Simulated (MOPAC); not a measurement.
**CSF3 (SMILES FC(F)(F)[S]): PM6-D3**

Wanted: the harmonic vibrations of CSF3. 

The results are computed with MOPAC 23.2.5.

12 further runs of the same task are left out: 12 set aside as unsound or not needed.

**1. The system as given**

CSF3: 5 atoms, total charge 0, spin state doublet. SMILES: `FC(F)(F)[S]`. Geometry: optimised at PM6-D3.

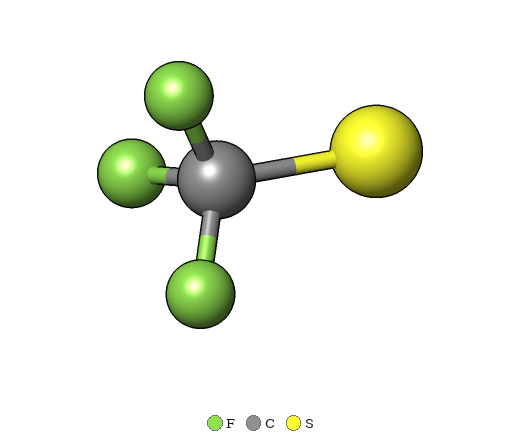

Viewed from a chosen angle; fluorine green, carbon grey, sulfur yellow.

**2. Vibrational wavenumbers at PM6-D3**

The input, job.mop:

```
FORCE THERMO PM6-D3 THREADS=1 AUX(PRECISION=6)
CF3S, PM6-D3

F      0.248433 +1     0.100320 +1     1.306094 +1
C      0.018483 +1    -0.054772 +1     0.002017 +1
F     -1.195123 +1    -0.599262 +1    -0.096943 +1
F      0.874963 +1    -0.992950 +1    -0.402509 +1
S      0.144043 +1     1.472241 +1    -0.922455 +1
```

Run with:

```sh
$ mopac job.mop
```

job.out:

```text
MOPAC v23.2.5
PM6-D3 CALCULATION RESULTS
[...]
           Empirical Formula: C F3 S  =     5 atoms
      MOLECULAR POINT GROUP   :   C3v
[...]
 DIPOLE           X         Y         Z       TOTAL
 POINT-CHG.     0.535    -0.653     1.044     1.342
 HYBRID         0.168    -0.216     0.329     0.428
 SUM            0.703    -0.869     1.373     1.770
          GRADIENT NORM =   0.06055
[...]
          ZERO POINT ENERGY       9.155 KCAL/MOL
[...]
 FREQUENCY           244.41         F 1 -- F 4         +19.5% (122.7%)      0.0%
[...]
 FREQUENCY           438.91         F 3 -- S 5         +28.1% ( 80.9%)     59.0%
[...]
 FREQUENCY           464.19         F 1 -- F 4         +17.4% (102.4%)      1.3%
[...]
 FREQUENCY           750.70         C 2 -- S 5         +19.1% ( 87.3%)    100.0%
[...]
 FREQUENCY          1184.03         C 2 -- F 3         +21.1% ( 74.7%)     46.7%
[...]
 FREQUENCY          1306.58         C 2 -- F 3         +27.8% ( 87.4%)     86.5%
[...]
   TEMP. (K)   PARTITION FUNCTION   H.O.F.    ENTHALPY  HEAT CAPACITY ENTROPY
                                   KCAL/MOL   CAL/MOLE    CAL/K/MOL  CAL/K/MOL
 298.00  VIB.     0.3068D+01                  1190.7381     8.8255     6.2236
         ROT.     0.3618D+05                   888.2803     2.9808    23.8392
         INT.     0.1110D+06                  2079.0184    11.8063    30.0627
         TRA.     0.9823D+27                  1480.4672     4.9680    39.7474
         TOT.                     -130.042    3559.4855    16.7743    69.8101
 200.00  VIB.     0.1647D+01                   455.4051     6.0218     3.2684
         ROT.     0.1989D+05                   596.1613     2.9808    22.6505
[...]
           FORCE CONSTANT IN CARTESIAN COORDINATES (Millidynes/A)
    ATOM   CHEMICAL       X               Y               Z
   NUMBER   SYMBOL  FORCE CONSTANT  FORCE CONSTANT  FORCE CONSTANT
      1       F        8.010299        0.828654        0.754089
      2       C        8.109401        7.958026        7.375176
      3       F        1.419963        7.425070        0.748009
      4       F        1.433079        1.958222        6.201741
      5       S        0.872155        1.209637        2.509063
[...]
 * JOB ENDED NORMALLY *
[...]
```

Wall time 2 s (1 thread of Arm Neoverse N1, shared host).

**3. What came out**

At PM6-D3:

| quantity | value |
| --- | --- |
| heat of formation | -130.0 kcal/mol |
| lowest harmonic wavenumber | 244 cm⁻¹ |
| highest harmonic wavenumber | 1307 cm⁻¹ |
| zero-point energy | 38.3 kJ/mol |

**Reading.** All 9 modes are real, so the shape is a minimum at this level.
